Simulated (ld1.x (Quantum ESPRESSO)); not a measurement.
**Pseudopotential generation for chromium: PAW, PBE**

Task: generate the file, and judge it by its errors in other configurations, its logarithmic derivatives, its ghosts and its cutoff.

Method: ld1.x (Quantum ESPRESSO) 7.5, PBE, scalar-relativistic.

## 1. The atom and the settings

The settings as typed:

- element: chromium (Cr, Z = 24)
- type: PAW
- frozen core: [Ne]
- valence charge: 14
- reference configuration: 3s2 3p6 3d6 4s0 4p0
- partial waves: 3s (bound): rcut 1.40, rcutus 1.85 bohr; 4s (bound, empty): rcut 1.40, rcutus 1.85 bohr; 3p (bound): rcut 1.35, rcutus 1.45 bohr; 4p (bound, empty): rcut 1.35, rcutus 1.45 bohr; 3d (bound): rcut 0.95, rcutus 1.35 bohr; 3d channel at 0.9 Ry: rcut 0.95, rcutus 1.35 bohr
- local potential: all-electron potential smoothed inside 1.20 bohr (lloc = -1)
- core correction: Bessel-smoothed model core inside 1.30 bohr
- augmentation charge: BESSEL, radius 0.85 bohr

An earlier all-electron run gives the scale for the radii.

All-electron outer shells of the reference configuration (PBE, scalar-relativistic, ld1.x):

| shell | level (eV) | outermost node (bohr) | outermost maximum (bohr) |
| --- | --- | --- | --- |
| 2s | -664.76 | 0.09 | 0.24 |
| 2p | -558.34 | – | 0.20 |
| 3s | -71.77 | 0.36 | 0.78 |
| 3p | -43.31 | 0.33 | 0.80 |
| 4s | -3.56 | 1.13 | 2.85 |
| 3d | -1.33 | – | 0.86 |
| 4p | -0.85 | 1.26 | 4.30 |

## 2. The generation run

The input, Cr.in:

```
 &input
   title='Cr', zed=24., rel=1, dft='PBE', iswitch=3,
   config='[Ar] 3d6 4s0 4p0',
   nld=3, rlderiv=2.00, eminld=-7.0, emaxld=5.0, deld=0.02
 /
 &inputp
   pseudotype=3, lpaw=.true., tm=.true., lloc=-1, rcloc=1.20,
   nlcc=.true., new_core_ps=.true., rcore=1.30,
   which_augfun='BESSEL', rmatch_augfun=0.85,
   file_pseudopw='Cr.UPF', file_wfcaegen='ae.wfc', file_wfcncgen='nc.wfc', file_beta='beta', file_chi='chi', file_wfcusgen='us.wfc'
 /
6
3S  1  0   2.00   0.00  1.40  1.85  0.0
4S  2  0   0.00   0.00  1.40  1.85  0.0
3P  2  1   6.00   0.00  1.35  1.45  0.0
4P  3  1   0.00   0.00  1.35  1.45  0.0
3D  3  2   6.00   0.00  0.95  1.35  0.0
3D  3  2   0.00   0.90  0.95  1.35  0.0
 &test
   configts(1)='3s2 3p6 3d6 4s0 4p0'
 /
```

The run is started by

```sh
$ ld1.x < Cr.in > Cr.out
```

Output in Cr.out (without the banner and most projector matrices):

```text
     Program LD1 v.7.5
     --------------------------- All-electron run ----------------------------

     Cr
     scalar relativistic calculation

     atomic number is 24.00
     dft =PBE   lsd =0 sic =0 latt =0  beta=0.20 tr2=1.0E-14
     Exchange-correlation= PBE
                           (   1   4   3   4   0   0   0)
     mesh =1183 r(mesh) =  99.18097 a.u. xmin = -7.00 dx = 0.01250
     1 Ry =  13.60569312 eV, c = 137.03599908

     n l     nl                  e(Ry)          e(Ha)          e(eV)
     1 0     1S 1( 2.00)      -432.0943      -216.0471     -5878.9422
     2 0     2S 1( 2.00)       -48.8586       -24.4293      -664.7545
     2 1     2P 1( 6.00)       -41.0375       -20.5187      -558.3433
     3 0     3S 1( 2.00)        -5.2753        -2.6376       -71.7738
     3 1     3P 1( 6.00)        -3.1833        -1.5916       -43.3107
     3 2     3D 1( 6.00)        -0.0979        -0.0490        -1.3325
     4 0     4S 1( 0.00)        -0.2613        -0.1306        -3.5551
     4 1     4P 1( 0.00)        -0.0624        -0.0312        -0.8488

     final scf error:  3.4E-15 reached in  36 iterations

     Etot =   -2100.931120 Ry,   -1050.465560 Ha,  -28584.624093 eV

     Ekin =    2122.177345 Ry,    1061.088673 Ha,   28873.693712 eV
     Encl =   -5017.140324 Ry,   -2508.570162 Ha,  -68261.671600 eV
     Eh   =     891.440925 Ry,     445.720463 Ha,   12128.671668 eV
     Exc  =     -97.409067 Ry,     -48.704533 Ha,   -1325.317872 eV

     normalization and overlap integrals

     s(1S/1S) =  1.000000  <r> =   0.0636  <r2> =    0.0054  r(max) =   0.0417
     s(2S/2S) =  1.000000  <r> =   0.2931  <r2> =    0.1015  r(max) =   0.2428
     s(2P/2P) =  1.000000  <r> =   0.2598  <r2> =    0.0831  r(max) =   0.1988
     s(3S/3S) =  1.000000  <r> =   0.9046  <r2> =    0.9463  r(max) =   0.7764
     s(3P/3P) =  1.000000  <r> =   0.9714  <r2> =    1.1177  r(max) =   0.7961
     s(3D/3D) =  1.000003  <r> =   1.7896  <r2> =    5.0771  r(max) =   0.8581
     s(4S/4S) =  1.000000  <r> =   3.5989  <r2> =   15.2332  r(max) =   2.8489
     s(4P/4P) =  1.000000  <r> =   5.8413  <r2> =   41.3342  r(max) =   4.3036

     ------------------------ End of All-electron run ------------------------

     --------------------- Generating PAW atomic setup --------------------

      Generating local potential from pseudized AE potential:
      Matching radius rcloc =   1.2000

      Local pseudo, rcloc= 1.188 Estimated cut-off energy=    17.67 Ry

      Computing core charge for nlcc:

       r > 1.31 : true rho core
      Core charge pseudized with two Bessel functions
      Integrated core pseudo-charge :   0.01
      Wfc-us  3S rcutus= 1.863  Estimated cut-off energy=    16.35 Ry
      Wfc-us  4S rcutus= 1.863  Estimated cut-off energy=    33.72 Ry
      Wfc-us  3P rcutus= 1.451  Estimated cut-off energy=    39.36 Ry
      Wfc-us  4P rcutus= 1.451  Estimated cut-off energy=    70.04 Ry
      Wfc-us  3D rcutus= 1.346  Estimated cut-off energy=    62.58 Ry
      Wfc-us  3D rcutus= 1.346  Estimated cut-off energy=    67.76 Ry

     Required augmentation: BESSEL   radius:    0.850000
     Suggested rho cutoff for augmentation: 134.84 Ry

     Estimated PAW energy = -247.404483 Ryd

     The PAW screened D coefficients
     1.10397     3.90106     0.00000     0.00000     0.00000     0.00000
     3.90106     2.87971     0.00000     0.00000     0.00000     0.00000
     0.00000     0.00000    -0.42865     0.11947     0.00000     0.00000
     0.00000     0.00000     0.11947     0.01273     0.00000     0.00000
     0.00000     0.00000     0.00000     0.00000    -0.79175    -0.56265
     0.00000     0.00000     0.00000     0.00000    -0.56265    -0.38714

     The PAW descreened D coefficients (US)
     7.95377    -1.99768     0.00000     0.00000     0.00000     0.00000
    -1.99768    -2.78002     0.00000     0.00000     0.00000     0.00000
     0.00000     0.00000     3.44365    -0.03322     0.00000     0.00000
     0.00000     0.00000    -0.03322    -0.12046     0.00000     0.00000
     0.00000     0.00000     0.00000     0.00000     2.72300     2.31349
     0.00000     0.00000     0.00000     0.00000     2.31349     1.96029

     ------------------- End of pseudopotential generation -------------------

     [... the all-electron block is printed once more ...]


     Computing logarithmic derivative in   1.99514
     Computing logarithmic derivative in   1.99514
     Computing the partial wave expansion
     R is outside the sphere for l=    0 j= 0.00
     R is outside the sphere for l=    0 j= 0.00
     R is outside the sphere for l=    1 j= 0.00
     R is outside the sphere for l=    1 j= 0.00
     R is outside the sphere for l=    2 j= 0.00
     R is outside the sphere for l=    2 j= 0.00

     ---------------------- Testing the pseudopotential ----------------------

     Cr
     scalar relativistic calculation

     atomic number is 24.00   valence charge is 14.00
     dft = SLA  PW   PBX  PBC   lsd =0 sic =0 latt =0  beta=0.20 tr2=1.0E-14
     mesh =1183 r(mesh) =  99.18097 xmin = -7.00 dx = 0.01250

     n l     nl             e AE (Ry)        e PS (Ry)    De AE-PS (Ry)
     1 0     3S   1( 2.00)       -5.27528       -5.27577        0.00049
     2 1     3P   1( 6.00)       -3.18328       -3.18378        0.00050
     3 2     3D   1( 6.00)       -0.09794       -0.09839        0.00045
     2 0     4S   1( 0.00)       -0.26129       -0.26162        0.00032
     3 1     4P   1( 0.00)       -0.06238       -0.06275        0.00037

     eps = 5.0E-15  iter = 14

     Etot =   -2100.931120 Ry,   -1050.465560 Ha,  -28584.624093 eV
     Etotps =  -247.404488 Ry,    -123.702244 Ha,   -3366.109546 eV

     Ekin =     199.097600 Ry,      99.548800 Ha,    2708.860847 eV
     Encl =    -498.297476 Ry,    -249.148738 Ha,   -6779.682541 eV
     Ehrt =     149.204066 Ry,      74.602033 Ha,    2030.024735 eV
     Ecxc =     -97.408679 Ry,     -48.704339 Ha,   -1325.312587 eV
     (Ecc =      -0.002822 Ry,      -0.001411 Ha,      -0.038390 eV)

     ---------------------- End of pseudopotential test ----------------------
```

It took 2.1 s on 1 thread of Neoverse-V2, shared host. (Generation and the later configuration tests together.)

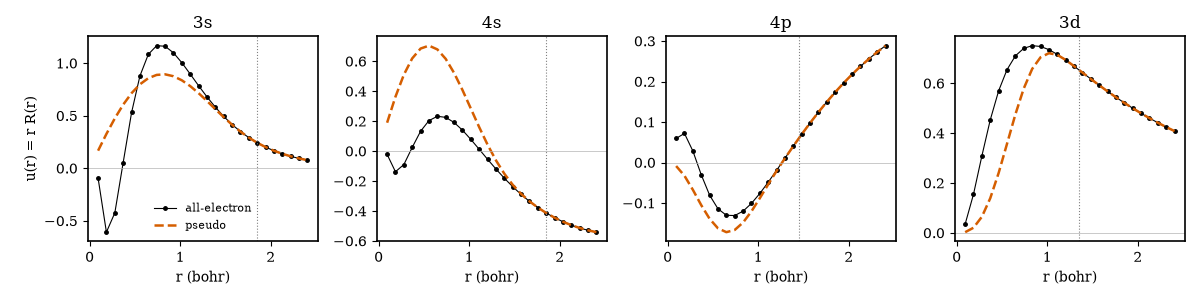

All-electron and pseudo partial waves (3s, 4s, 4p, 3d), with the matching radii dotted. The curves join 26 sampled radii, too few to resolve the innermost nodes.

## 3. Configuration tests

The input, Cr.test.in:

```
 &input
   title='Cr', zed=24., rel=1, dft='PBE', iswitch=2,
   config='[Ar] 3d6 4s0 4p0'
 /
 &test
   file_pseudo='Cr.UPF', nconf=8,
   configts(1)='3s2 3p6 3d6 4s0 4p0',
   configts(2)='3s2 3p6 3d5 4s1 4p0',
   configts(3)='3s2 3p6 3d5 4s0 4p0',
   configts(4)='3s2 3p6 3d4 4s0 4p0',
   configts(5)='3s2 3p6 3d2 4s0 4p0',
   configts(6)='3s2 3p6 3d4 4s1 4p0',
   configts(7)='3s2 3p5 3d5 4s1 4p0',
   configts(8)='3s2 3p6 3d4 4s1 4p1'
 /
```

The run is started by

```sh
$ ld1.x < Cr.test.in > Cr.test.out
```

Cr.test.out, the pseudopotential blocks, each with the warnings that came before it:

```text
     ---------------------- Testing the pseudopotential ----------------------

     Cr
     scalar relativistic calculation

     atomic number is 24.00   valence charge is 14.00
     dft =SLA  PW   PBX  PBC   lsd =0 sic =0 latt =0  beta=0.20 tr2=1.0E-14
     mesh =1183 r(mesh) =  99.18097 xmin = -7.00 dx = 0.01250

     n l     nl             e AE (Ry)        e PS (Ry)    De AE-PS (Ry)
     1 0     3S   1( 2.00)       -5.27528       -5.27577        0.00049
     2 1     3P   1( 6.00)       -3.18328       -3.18378        0.00050
     3 2     3D   1( 6.00)       -0.09794       -0.09839        0.00045
     2 0     4S   1( 0.00)       -0.26129       -0.26162        0.00032
     3 1     4P   1( 0.00)       -0.06238       -0.06275        0.00037

     eps = 5.0E-15  iter = 14

     Etot =   -2100.931120 Ry,   -1050.465560 Ha,  -28584.624093 eV
     Etotps =  -247.404488 Ry,    -123.702244 Ha,   -3366.109546 eV

     Ekin =     199.097600 Ry,      99.548800 Ha,    2708.860847 eV
     Encl =    -498.297476 Ry,    -249.148738 Ha,   -6779.682541 eV
     Ehrt =     149.204066 Ry,      74.602033 Ha,    2030.024735 eV
     Ecxc =     -97.408679 Ry,     -48.704339 Ha,   -1325.312587 eV
     (Ecc =      -0.002822 Ry,      -0.001411 Ha,      -0.038390 eV)

     ---------------------- End of pseudopotential test ----------------------

     ---------------------- Testing the pseudopotential ----------------------

     Cr
     [...]
     n l     nl             e AE (Ry)        e PS (Ry)    De AE-PS (Ry)
     1 0     3S   1( 2.00)       -5.43824       -5.43494       -0.00330
     2 1     3P   1( 6.00)       -3.33999       -3.33962       -0.00037
     3 2     3D   1( 5.00)       -0.21409       -0.21318       -0.00091
     2 0     4S   1( 1.00)       -0.29450       -0.29578        0.00128
     3 1     4P   1( 0.00)       -0.07265       -0.07252       -0.00013

     eps = 5.9E-15  iter = 21

     Etot =   -2101.058399 Ry,   -1050.529200 Ha,  -28586.355814 eV
     Etotps =  -247.532756 Ry,    -123.766378 Ha,   -3367.854721 eV
     dEtot_ae =      -0.127279 Ry
     dEtot_ps =      -0.128268 Ry,   Delta E=       0.000989 Ry

     [...]
     ---------------------- End of pseudopotential test ----------------------

     ---------------------- Testing the pseudopotential ----------------------

     Cr
     [...]
     n l     nl             e AE (Ry)        e PS (Ry)    De AE-PS (Ry)
     1 0     3S   1( 2.00)       -5.95220       -5.95188       -0.00032
     2 1     3P   1( 6.00)       -3.85684       -3.85676       -0.00008
     3 2     3D   1( 5.00)       -0.72577       -0.72572       -0.00004
     2 0     4S   1( 0.00)       -0.73147       -0.73169        0.00022
     3 1     4P   1( 0.00)       -0.44104       -0.44108        0.00004

     eps = 8.5E-15  iter = 12

     Etot =   -2100.551196 Ry,   -1050.275598 Ha,  -28579.454958 eV
     Etotps =  -247.024536 Ry,    -123.512268 Ha,   -3360.940026 eV
     dEtot_ae =       0.379924 Ry
     dEtot_ps =       0.379953 Ry,   Delta E=      -0.000028 Ry

     [...]
     ---------------------- End of pseudopotential test ----------------------

     ---------------------- Testing the pseudopotential ----------------------

     Cr
     [...]
     n l     nl             e AE (Ry)        e PS (Ry)    De AE-PS (Ry)
     1 0     3S   1( 2.00)       -6.99316       -6.99164       -0.00153
     2 1     3P   1( 6.00)       -4.88474       -4.88388       -0.00087
     3 2     3D   1( 4.00)       -1.67988       -1.67919       -0.00069
     2 0     4S   1( 0.00)       -1.37009       -1.37124        0.00115
     3 1     4P   1( 0.00)       -0.98872       -0.98924        0.00052

     eps = 9.9E-15  iter = 14

     Etot =   -2099.371357 Ry,   -1049.685678 Ha,  -28563.402430 eV
     Etotps =  -245.845006 Ry,    -122.922503 Ha,   -3344.891703 eV
     dEtot_ae =       1.559763 Ry
     dEtot_ps =       1.559483 Ry,   Delta E=       0.000281 Ry

     [...]
     ---------------------- End of pseudopotential test ----------------------

     BEWARE! Errors in PS-KS equations
     Warning: n=1, l=0 expected 0 nodes, found 1
     Warning: n=2, l=0 expected 1 nodes, found 2
     Warning: n=2, l=1 expected 0 nodes, found 1
     ---------------------- Testing the pseudopotential ----------------------

     Cr
     [...]
     n l     nl             e AE (Ry)        e PS (Ry)    De AE-PS (Ry)
     1 0     3S   1( 2.00)       -9.75943      -11.74554        1.98611  !
     2 1     3P   1( 6.00)       -7.60492      -11.02812        3.42321  !
     3 2     3D   1( 2.00)       -4.26285       -7.60166        3.33881  !
     2 0     4S   1( 0.00)       -2.99021       -2.99021        0.00000
     3 1     4P   1( 0.00)       -2.44832       -2.44832        0.00000

     eps = 5.3E-15  iter = 58

     Etot =   -2093.556959 Ry,   -1046.778479 Ha,  -28484.293517 eV
     Etotps =  -240.575898 Ry,    -120.287949 Ha,   -3273.201847 eV
     dEtot_ae =       7.374161 Ry
     dEtot_ps =       6.828590 Ry,   Delta E=       0.545571 Ry

     [...]
     ---------------------- End of pseudopotential test ----------------------

     ---------------------- Testing the pseudopotential ----------------------

     Cr
     [...]
     n l     nl             e AE (Ry)        e PS (Ry)    De AE-PS (Ry)
     1 0     3S   1( 2.00)       -6.31195       -6.30572       -0.00624  !
     2 1     3P   1( 6.00)       -4.20377       -4.20193       -0.00184
     3 2     3D   1( 4.00)       -1.01463       -1.01197       -0.00267
     2 0     4S   1( 1.00)       -0.83821       -0.84130        0.00309
     3 1     4P   1( 0.00)       -0.51648       -0.51656        0.00008

     eps = 4.2E-15  iter = 17

     Etot =   -2100.471365 Ry,   -1050.235683 Ha,  -28578.368807 eV
     Etotps =  -246.947465 Ry,    -123.473733 Ha,   -3359.891432 eV
     dEtot_ae =       0.459755 Ry
     dEtot_ps =       0.457023 Ry,   Delta E=       0.002732 Ry

     [...]
     ---------------------- End of pseudopotential test ----------------------

     ---------------------- Testing the pseudopotential ----------------------

     Cr
     [...]
     n l     nl             e AE (Ry)        e PS (Ry)    De AE-PS (Ry)
     1 0     3S   1( 2.00)       -6.40541       -6.40212       -0.00330
     2 1     3P   1( 5.00)       -4.29397       -4.29314       -0.00083
     3 2     3D   1( 5.00)       -1.08328       -1.08106       -0.00222
     2 0     4S   1( 1.00)       -0.84954       -0.85176        0.00222
     3 1     4P   1( 0.00)       -0.52202       -0.52231        0.00029

     eps = 7.5E-15  iter = 22

     Etot =   -2097.272263 Ry,   -1048.636131 Ha,  -28534.842803 eV
     Etotps =  -243.746183 Ry,    -121.873092 Ha,   -3316.335769 eV
     dEtot_ae =       3.658857 Ry
     dEtot_ps =       3.658305 Ry,   Delta E=       0.000552 Ry

     [...]
     ---------------------- End of pseudopotential test ----------------------

     ---------------------- Testing the pseudopotential ----------------------

     Cr
     [...]
     n l     nl             e AE (Ry)        e PS (Ry)    De AE-PS (Ry)
     1 0     3S   1( 2.00)       -5.84193       -5.83539       -0.00654  !
     2 1     3P   1( 6.00)       -3.73309       -3.73074       -0.00235
     3 2     3D   1( 4.00)       -0.54691       -0.54392       -0.00300
     2 0     4S   1( 1.00)       -0.42770       -0.43001        0.00231
     3 1     4P   1( 1.00)       -0.15520       -0.15499       -0.00021

     eps = 4.4E-15  iter = 20

     Etot =   -2100.800717 Ry,   -1050.400359 Ha,  -28582.849872 eV
     Etotps =  -247.276750 Ry,    -123.638375 Ha,   -3364.371574 eV
     dEtot_ae =       0.130403 Ry
     dEtot_ps =       0.127739 Ry,   Delta E=       0.002664 Ry

     [...]
     ---------------------- End of pseudopotential test ----------------------
```

1 test gave no usable energy difference (3s2 3p6 3d2 4s0 4p0).

Energies count from the reference configuration 3s2 3p6 3d6 4s0 4p0; the error is all-electron less pseudo.

| valence configuration | charge | ΔE all-electron (eV) | error AE − PS (meV) |
| --- | --- | --- | --- |
| 3s2 3p6 3d5 4s1 4p0 | 0 | -1.732 | +13 |
| 3s2 3p6 3d5 4s0 4p0 | +1 | 5.169 | -0.4 |
| 3s2 3p6 3d4 4s0 4p0 | +2 | 21.222 | +3.8 |
| 3s2 3p6 3d4 4s1 4p0 | +1 | 6.255 | +37 |
| 3s2 3p5 3d5 4s1 4p0 | +1 | 49.781 | +7.5 |
| 3s2 3p6 3d4 4s1 4p1 | 0 | 1.774 | +36 |

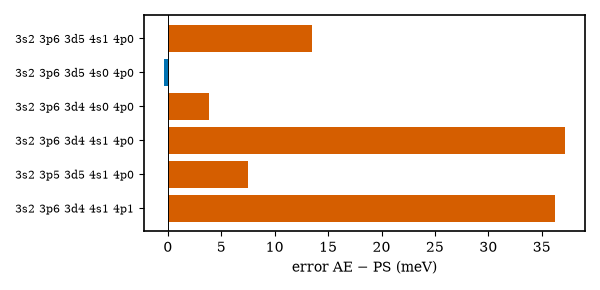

Error of the potential in each test configuration.

## 4. Logarithmic derivatives

Taken from the files of the generation run. The phase is arctan(r·u′/u) with u = r·R, unwrapped, with energies in Ry. A pole is an energy at which the radial function vanishes at the test radius. The pseudo phase is shifted by a multiple of π to meet the all-electron one at the reference energy. Levels narrower than the energy grid can be missing from the poles. Left out: s, p, where the overlap operator is not positive , so their phases aren't trusted. The last column is the largest difference on the grid between −1 and +1 Ry.

```tsv
channel	radius (bohr)	reference (Ry)	poles AE	poles PS	window around the reference with phases within 0.05 rad (Ry)	largest difference near zero (rad)
d	2.00	-0.10	0.59	0.59	the whole range	0.002
```

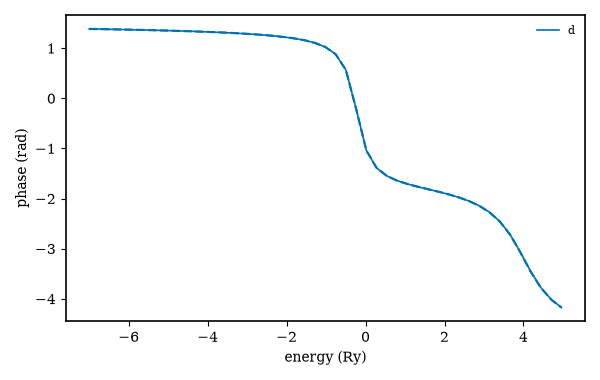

Phases by channel: all-electron solid, pseudo dashed.

## 5. Plane-wave convergence, by spherical Bessel functions

A separate test, outside the generator: the pseudo-atom's Hamiltonian at the reference potential is diagonalised in spherical Bessel functions j_l(qr) that vanish at 20 bohr, with q² up to the cutoff.

No cutoffs are read. The overlap operator is not positive in s, p (lowest eigenvalue -1.056), so the test is not defined there. The ghost test is not conclusive.

## 6. Results

```
                                                quantity                                               value
                                                 cutoffs                                      not determined
                                            bound ghosts                                      not determined
                            largest test error (AE − PS)  +37 meV, for 3s2 3p6 3d4 4s1 4p0 (1 test unsolved)
largest phase difference near zero energy, channels read                                           0.002 rad
         lowest eigenvalue of the overlap (Bessel basis)                                          -1.056 (p)
```

**Reading.** The overlap operator is not positive definite in s, p, so a plane-wave run would break down once the basis is large enough. The worst unpolarised test, 3s2 3p6 3d4 4s1 4p0, is off by 37 meV on 6.3 eV; by total energies transferability rates as fair where solved. Of the tests 1 gave no usable energy difference, which is a warning in itself. No cutoffs are read. Ghosts could not be judged. Near zero energy the phases of the channels with partial waves that could be evaluated agree within 0.002 rad.
